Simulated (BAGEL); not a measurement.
**CH7BSi2 (SMILES CB1[SiH2][SiH2]1): a chain of runs**

Wanted: the energy (HF/6-31G*), then a single-point energy (NEVPT2(2,2)/6-31G*) of CH7BSi2. 

The results are computed with BAGEL 1.2.2.

2 further runs of the same task are left out: 2 set aside as unsound or not needed.

## (1) The molecule

CH7BSi2 has 11 atoms, charge 0, and is taken as a singlet. As SMILES, `CB1[SiH2][SiH2]1`. One bond was lengthened or shortened from a relaxed shape.

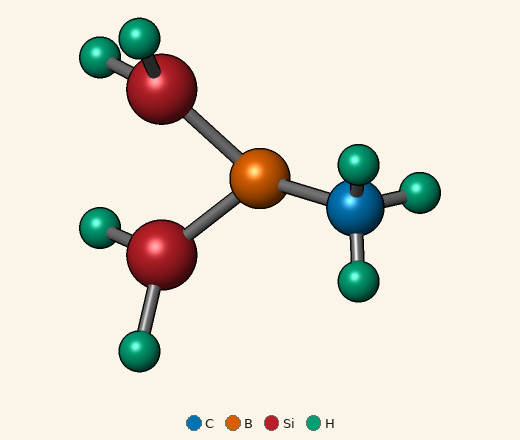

The structure, seen from a chosen angle (carbon blue, boron orange, silicon red, hydrogen teal).

## (2) The energy at HF/6-31G(d) (density fitting with svp-jkfit, spherical functions) (run 1)

Input file hf.json:

```json
{ "bagel": [

{
  "title": "molecule",
  "basis": "6-31gs.json",
  "df_basis": "svp-jkfit",
  "geometry": [
    { "atom": "C", "xyz": [ -0.44577883,  3.82870607,  0.22093544 ] },
    { "atom": "B", "xyz": [ -0.85151059,  0.45920345, -0.03136945 ] },
    { "atom": "Si", "xyz": [  0.03552685, -2.17053943,  2.26653751 ] },
    { "atom": "Si", "xyz": [  0.39740940, -1.85741181, -2.49217081 ] },
    { "atom": "H", "xyz": [  0.36585854,  4.44910316,  2.01485245 ] },
    { "atom": "H", "xyz": [ -2.34948893,  4.65187077,  0.12947270 ] },
    { "atom": "H", "xyz": [  0.62172745,  4.66868933, -1.33336430 ] },
    { "atom": "H", "xyz": [ -0.90555676, -4.80236100,  2.09192682 ] },
    { "atom": "H", "xyz": [  1.65710084, -1.84323886,  4.54271263 ] },
    { "atom": "H", "xyz": [  2.34137067, -1.25251048, -4.43443132 ] },
    { "atom": "H", "xyz": [ -0.53139099, -4.48091859, -2.80473151 ] }
  ]
},
{ "title": "hf" },
{ "title": "print", "file": "orbitals.molden", "orbitals": true }

]}
```

The basis set 6-31G* is read from a file made from the Basis Set Exchange's data (not shown).

Launch:

```console
BAGEL_NUM_THREADS=1 BAGEL hf.json > hf.out
```

The log of the run:

```text
* using 1 threads per process

  ===============================================================
  ===============================================================

  *** Geometry ***

  { "atom" : "C", "xyz" : [     -0.445779,      3.828706,      0.220935 ] },
  { "atom" : "B", "xyz" : [     -0.851511,      0.459203,     -0.031369 ] },
  { "atom" : "Si", "xyz" : [      0.035527,     -2.170539,      2.266538 ] },
  { "atom" : "Si", "xyz" : [      0.397409,     -1.857412,     -2.492171 ] },
  { "atom" : "H", "xyz" : [      0.365859,      4.449103,      2.014852 ] },
  { "atom" : "H", "xyz" : [     -2.349489,      4.651871,      0.129473 ] },
  { "atom" : "H", "xyz" : [      0.621727,      4.668689,     -1.333364 ] },
  { "atom" : "H", "xyz" : [     -0.905557,     -4.802361,      2.091927 ] },
  { "atom" : "H", "xyz" : [      1.657101,     -1.843239,      4.542713 ] },
  { "atom" : "H", "xyz" : [      2.341371,     -1.252510,     -4.434431 ] },
  { "atom" : "H", "xyz" : [     -0.531391,     -4.480919,     -2.804732 ] },

  Number of auxiliary basis functions:      532

  Since a DF basis is specified, we compute 2- and 3-index integrals:
    o Being stored without compression. Storage requirement is 0.026 GB

  Number of basis functions:       78
  Number of electrons      :       46

    * METHOD: MOLECULE                             0.32

  *** RHF ***

  === Nuclear Repulsion ===
   177.2142163479

      * DIIS with orbital gradients will be used.

  === RHF iteration (6-31gs.json) ===
      0       -644.22621216          0.01358445           0.09
      1       -644.32321981          0.00599087           0.09
      2       -644.34346588          0.00173433           0.09
      3       -644.34588968          0.00026732           0.09
      4       -644.34597929          0.00012785           0.09
      5       -644.34600586          0.00005355           0.09
      6       -644.34601128          0.00001718           0.09
      7       -644.34601190          0.00000483           0.09
      8       -644.34601194          0.00000153           0.09
      9       -644.34601194          0.00000052           0.08
     10       -644.34601194          0.00000018           0.08
     11       -644.34601194          0.00000008           0.08
     12       -644.34601194          0.00000003           0.08
     13       -644.34601194          0.00000001           0.08
     14       -644.34601194          0.00000000           0.08
    * SCF iteration converged.

    * Permanent dipole moment:
           (    0.025626,     0.072370,     0.007252) a.u.

    * METHOD: HF                                   1.48

    * METHOD: PRINT                                0.02

  ===============================================================
```

Run time: 2 s. Hardware: 1 thread of Arm Neoverse V1, shared host; peak memory 0.14 GiB.

## (3) A single-point energy at NEVPT2(2,2)/6-31G(d) (density fitting with svp-jkfit, spherical functions) (run 2)

Input file calc.json:

```json
{ "bagel" : [

{
  "title" : "molecule",
  "basis" : "6-31gs.json",
  "df_basis" : "svp-jkfit",
  "geometry" : [
    { "atom" : "C", "xyz" : [    -0.44577883,     3.82870607,     0.22093544 ] },
    { "atom" : "B", "xyz" : [    -0.85151059,     0.45920345,    -0.03136945 ] },
    { "atom" : "Si", "xyz" : [     0.03552685,    -2.17053943,     2.26653751 ] },
    { "atom" : "Si", "xyz" : [     0.39740940,    -1.85741181,    -2.49217081 ] },
    { "atom" : "H", "xyz" : [     0.36585854,     4.44910316,     2.01485245 ] },
    { "atom" : "H", "xyz" : [    -2.34948893,     4.65187077,     0.12947270 ] },
    { "atom" : "H", "xyz" : [     0.62172745,     4.66868933,    -1.33336430 ] },
    { "atom" : "H", "xyz" : [    -0.90555676,    -4.80236100,     2.09192682 ] },
    { "atom" : "H", "xyz" : [     1.65710084,    -1.84323886,     4.54271263 ] },
    { "atom" : "H", "xyz" : [     2.34137067,    -1.25251048,    -4.43443132 ] },
    { "atom" : "H", "xyz" : [    -0.53139099,    -4.48091859,    -2.80473151 ] }
  ]
},

{ "title" : "hf" },

{ "title" : "casscf", "nstate" : 1, "nact" : 2, "nclosed" : 22, "active" : [21, 41], "maxiter" : 200, "natocc" : true },

{ "title" : "nevpt2", "nstate" : 1, "nact" : 2, "nclosed" : 22, "active" : [21, 41], "maxiter" : 200, "natocc" : true, "ncore" : 12 },

{ "title" : "print", "file" : "orbitals.molden", "orbitals" : true }

]}
```

The basis set 6-31G* is read from a file made from the Basis Set Exchange's data (not shown).

Launch:

```console
BAGEL_NUM_THREADS=1 BAGEL calc.json > calc.out
```

The log of the run:

```text
* using 1 threads per process

  ===============================================================
  ===============================================================

  *** Geometry ***

  { "atom" : "C", "xyz" : [     -0.445779,      3.828706,      0.220935 ] },
  { "atom" : "B", "xyz" : [     -0.851511,      0.459203,     -0.031369 ] },
  { "atom" : "Si", "xyz" : [      0.035527,     -2.170539,      2.266538 ] },
  { "atom" : "Si", "xyz" : [      0.397409,     -1.857412,     -2.492171 ] },
  { "atom" : "H", "xyz" : [      0.365859,      4.449103,      2.014852 ] },
  { "atom" : "H", "xyz" : [     -2.349489,      4.651871,      0.129473 ] },
  { "atom" : "H", "xyz" : [      0.621727,      4.668689,     -1.333364 ] },
  { "atom" : "H", "xyz" : [     -0.905557,     -4.802361,      2.091927 ] },
  { "atom" : "H", "xyz" : [      1.657101,     -1.843239,      4.542713 ] },
  { "atom" : "H", "xyz" : [      2.341371,     -1.252510,     -4.434431 ] },
  { "atom" : "H", "xyz" : [     -0.531391,     -4.480919,     -2.804732 ] },

  Number of auxiliary basis functions:      532

  Since a DF basis is specified, we compute 2- and 3-index integrals:
    o Being stored without compression. Storage requirement is 0.026 GB

  Number of basis functions:       78
  Number of electrons      :       46

    * METHOD: MOLECULE                             0.32

  *** RHF ***

  === Nuclear Repulsion ===
   177.2142163479

      * DIIS with orbital gradients will be used.

  === RHF iteration (6-31gs.json) ===
      0       -644.22621216          0.01358445           0.09
      1       -644.32321981          0.00599087           0.09
      2       -644.34346588          0.00173433           0.09
      3       -644.34588968          0.00026732           0.09
      4       -644.34597929          0.00012785           0.09
      5       -644.34600586          0.00005355           0.08
      6       -644.34601128          0.00001718           0.09
      7       -644.34601190          0.00000483           0.09
      8       -644.34601194          0.00000153           0.09
      9       -644.34601194          0.00000052           0.09
     10       -644.34601194          0.00000018           0.08
     11       -644.34601194          0.00000008           0.08
     12       -644.34601194          0.00000003           0.08
     13       -644.34601194          0.00000001           0.08
     14       -644.34601194          0.00000000           0.08
    * SCF iteration converged.

    * Permanent dipole moment:
           (    0.025626,     0.072370,     0.007252) a.u.

    * METHOD: HF                                   1.47

  ---------------------------
      CASSCF calculation
  ---------------------------

    ==== Active orbitals : =====
         Orbital 21
         Orbital 41
    ============================

    * nstate   :      1
    * nclosed  :     22
    * nact     :      2
    * nvirt    :     54
  === CASSCF iteration (6-31gs.json) ===

    * Using the second-order algorithm

      0  0      -644.34697908     1.94e-04      0.03

      1  0      -644.36023450     9.95e-04      0.35

      2  0      -644.36269231     1.83e-04      0.42

      3  0      -644.36277056     3.20e-05      0.35

      4  0      -644.36277182     1.01e-05      0.41

      5  0      -644.36277186     3.28e-06      0.44

      6  0      -644.36277187     1.05e-06      0.45

      7  0      -644.36277187     3.32e-07      0.42

      8  0      -644.36277187     1.04e-07      0.38

      9  0      -644.36277187     3.26e-08      0.36

     10  0      -644.36277187     1.02e-08      0.33

     11  0      -644.36277187     3.17e-09      0.31

    * Second-order optimization converged. *

     guess   0:   closed 1.                   open ..

  === FCI iteration ===

      0  0      -644.34576053     7.42e-02      0.00
      1  0      -644.36276585     1.09e-03      0.00
      2  0 *    -644.36277187     3.35e-16      0.00

     * ci vector, state   0, <S^2> = 0.0000
       2.     0.9934863145
       .2    -0.1139514936

    * METHOD: CASSCF                               4.44

    * freezing 12 orbitals

  === DF-NEVPT2 calculation ===

    * 3-index integral transformation done
    * assembly done

      NEVPT2 correlation energy:   -0.3570845931      0.13

          (+0)     -0.2839342864
          (+0)'    -0.0241837287
          (+1)     -0.0064884674
          (+1)'    -0.0000000000
          (+2)     -0.0002996538
          (-1)     -0.0355978517
          (-1)'     0.0000000000
          (-2)     -0.0065806051

      NEVPT2 total energy:       -644.7198564596

    * METHOD: NEVPT2                               0.28

    * METHOD: PRINT                                0.02

  ===============================================================
```

Run time: 6.9 s. Hardware: 1 thread of Arm Neoverse V1, shared host; peak memory 0.14 GiB.

## (4) Summary of results

```
                               quantity          value
         run 1, HF/6-31G*: total energy  -644.34601 Eh
        run 1, HF/6-31G*: dipole moment         0.20 D
          run 1, HF/6-31G*: HOMO energy       -8.10 eV
          run 1, HF/6-31G*: LUMO energy        1.92 eV
        run 1, HF/6-31G*: HOMO–LUMO gap       10.03 eV
run 2, NEVPT2(2,2)/6-31G*: total energy  -644.71986 Eh
```
